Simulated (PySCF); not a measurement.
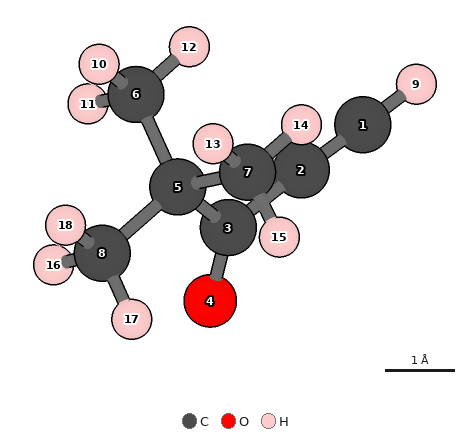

Figure 1. The input geometry (ball-and-stick view, seen at a tilt; atoms are numbered from 1 in the order of the input). Bond lengths as drawn: C–C 1.20 to 1.53 Å, C–H 1.05 to 1.09 Å and C–O 1.21 Å.

# Run report: C₇H₁₀O, NMR shielding calculation

System: C₇H₁₀O (4,4-dimethyl-1-pentyne-3-one).
Method: GIAO HSE06/6-31G NMR shielding, non-relativistic, IEF-PCM dimethylsulfoxide (PySCF 2.14.0).

The geometry comes from this level: GFN2-xTB. It belongs to a series of runs on one base structure; here: solvent dimethylsulfoxide; HSE06/6-31G. Figures and captions count atoms from 1; the log counts them from 0 in places.

### The program's output
```
coarse grid: 14888 points
cycle   1  E = -347.3591931748  dE =  1.098e+00  |g| = 8.257e-01  |ddm| = 4.351e+00
cycle   2  E = -346.9806971456  dE =  3.785e-01  |g| = 1.589e+00  |ddm| = 3.632e+00
cycle   3  E = -347.4968261127  dE = -5.161e-01  |g| = 2.274e-01  |ddm| = 2.695e+00
cycle   4  E = -347.5095393940  dE = -1.271e-02  |g| = 5.038e-02  |ddm| = 3.449e-01
cycle   5  E = -347.5099591368  dE = -4.197e-04  |g| = 2.845e-02  |ddm| = 7.204e-02
cycle   6  E = -347.5101505868  dE = -1.915e-04  |g| = 9.469e-03  |ddm| = 3.044e-02
cycle   7  E = -347.5101741392  dE = -2.355e-05  |g| = 1.490e-03  |ddm| = 1.196e-02
cycle   8  E = -347.5101745855  dE = -4.464e-07  |g| = 4.727e-04  |ddm| = 2.250e-03
final grid: 143384 points
cycle   9  E = -347.4412549073  dE = -4.812e-05  |g| = 6.140e-03  |ddm| = 5.911e-02
cycle  10  E = -347.4412514347  dE =  3.473e-06  |g| = 7.121e-03  |ddm| = 1.483e-02
cycle  11  E = -347.4412647079  dE = -1.327e-05  |g| = 1.508e-03  |ddm| = 9.187e-03
cycle  12  E = -347.4412652039  dE = -4.960e-07  |g| = 3.053e-04  |ddm| = 1.970e-03
cycle  13  E = -347.4412652256  dE = -2.164e-08  |g| = 6.891e-05  |ddm| = 4.027e-04
cycle  14  E = -347.4412652268  dE = -1.185e-09  |g| = 2.600e-05  |ddm| = 9.951e-05
cycle  15  E = -347.4412652349  dE = -8.125e-09  |g| = 1.198e-05  |ddm| = 4.169e-05
cycle  16  E = -347.4412652349  dE = -3.513e-11  |g| = 3.177e-06  |ddm| = 1.697e-05
```

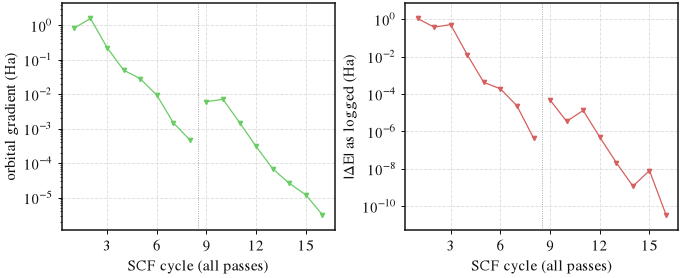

Figure 2. Convergence of the self-consistent field: orbital gradient and size of the energy change against the SCF cycle. The dotted line marks the change from a coarse to the final integration grid. The first 8 cycles use a coarse grid, the final grid takes over at cycle 9, and the field converges after 16 cycles in all.

```
converged SCF energy = -347.4412652349

GIAO shielding tensors (ppm)
atom      isotropic    diamagn.    paramagn.     s11        s22        s33       span
  0 C      115.030     286.499    -171.469     65.143     66.543    213.404    148.261
  1 C      123.515     262.079    -138.564     34.966     43.472    292.108    257.142
  2 C        5.099     244.871    -239.772    -98.408      6.154    107.550    205.957
  3 O     -280.882     387.034    -667.915   -853.481   -377.497    388.334   1241.815
  4 C      151.922     240.475     -88.554    126.145    153.489    176.131     49.985
  5 C      173.432     247.744     -74.312    156.394    165.811    198.092     41.699
  6 C      173.443     247.735     -74.292    156.431    165.789    198.108     41.676
  7 C      176.327     246.421     -70.094    163.857    169.711    195.412     31.556
  8 H       29.479      29.727      -0.248     25.660     26.362     36.414     10.753
  9 H       31.549      31.235       0.313     27.997     29.409     37.239      9.242
 10 H       31.733      30.704       1.029     27.679     29.300     38.222     10.543
 11 H       31.023      31.549      -0.526     26.736     30.310     36.023      9.286
 12 H       31.548      31.232       0.316     27.999     29.407     37.238      9.239
 13 H       31.025      31.538      -0.513     26.738     30.310     36.026      9.288
 14 H       31.733      30.698       1.035     27.679     29.297     38.224     10.545
 15 H       31.681      30.537       1.145     28.048     28.884     38.111     10.063
 16 H       31.676      30.533       1.143     28.045     28.878     38.106     10.061
 17 H       31.938      30.744       1.194     28.125     30.148     37.539      9.414
```

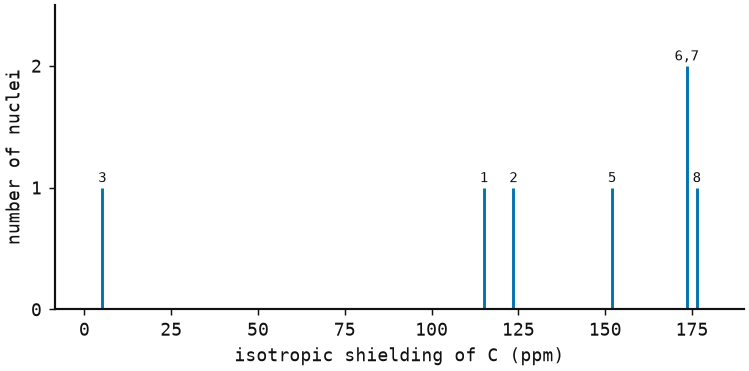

Figure 3. Isotropic shieldings of the carbon nuclei in this fixed geometry, labelled by atom number; shielding grows to the right, so chemical shift grows to the left. The least shielded is C3 (5.1 ppm), the most shielded C8 (176.3 ppm).

This output came from the following input.

### Input file
```
{"job": {"kind": "nmr", "xc": "HSE06", "basis": "6-31G", "solvent": "dimethylsulfoxide", "pop": false}, "charge": 0, "multiplicity": 1}
C      2.887225     0.819558    -0.955319
C      1.981798     0.652700    -0.183924
C      0.936118     0.477133     0.793271
O      1.097111     0.754856     1.956202
C     -0.361156    -0.083499     0.214583
C     -0.058037    -1.448088    -0.415007
C     -0.869627     0.886498    -0.858186
C     -1.392401    -0.229714     1.331746
H      3.667966     0.958463    -1.644766
H     -0.969791    -1.872926    -0.829438
H      0.334013    -2.135430     0.331945
H      0.674018    -1.351907    -1.213997
H     -1.799494     0.512589    -1.281406
H     -0.142007     0.992891    -1.659972
H     -1.057314     1.868454    -0.428344
H     -1.022731    -0.901058     2.103408
H     -1.591821     0.734989     1.792834
H     -2.322628    -0.629190     0.934713
```

The first line tells a small driver script what to run in PySCF; the rest is the geometry in Å.

Command:
```bash
OMP_NUM_THREADS=1 python <driver script> task.json out
```

### Results in brief

```tsv
quantity	value
outcome	converged
total energy	−347.441265 hartree
HOMO	−7.20 eV
LUMO	−1.90 eV
dipole moment	4.05 D
isotropic shielding, C	5.1 to 176.3 ppm
isotropic shielding, O	−280.9 ppm
isotropic shielding, H	29.5 to 31.9 ppm
hardware	1 CPU thread, shared host
wall time	26 s
peak memory	0.63 GiB
```

Settings noted for this run: solvent dimethylsulfoxide; HSE06/6-31G.

Hardware used: one thread of Intel Xeon at 2.7 GHz. The machine was shared with other jobs.
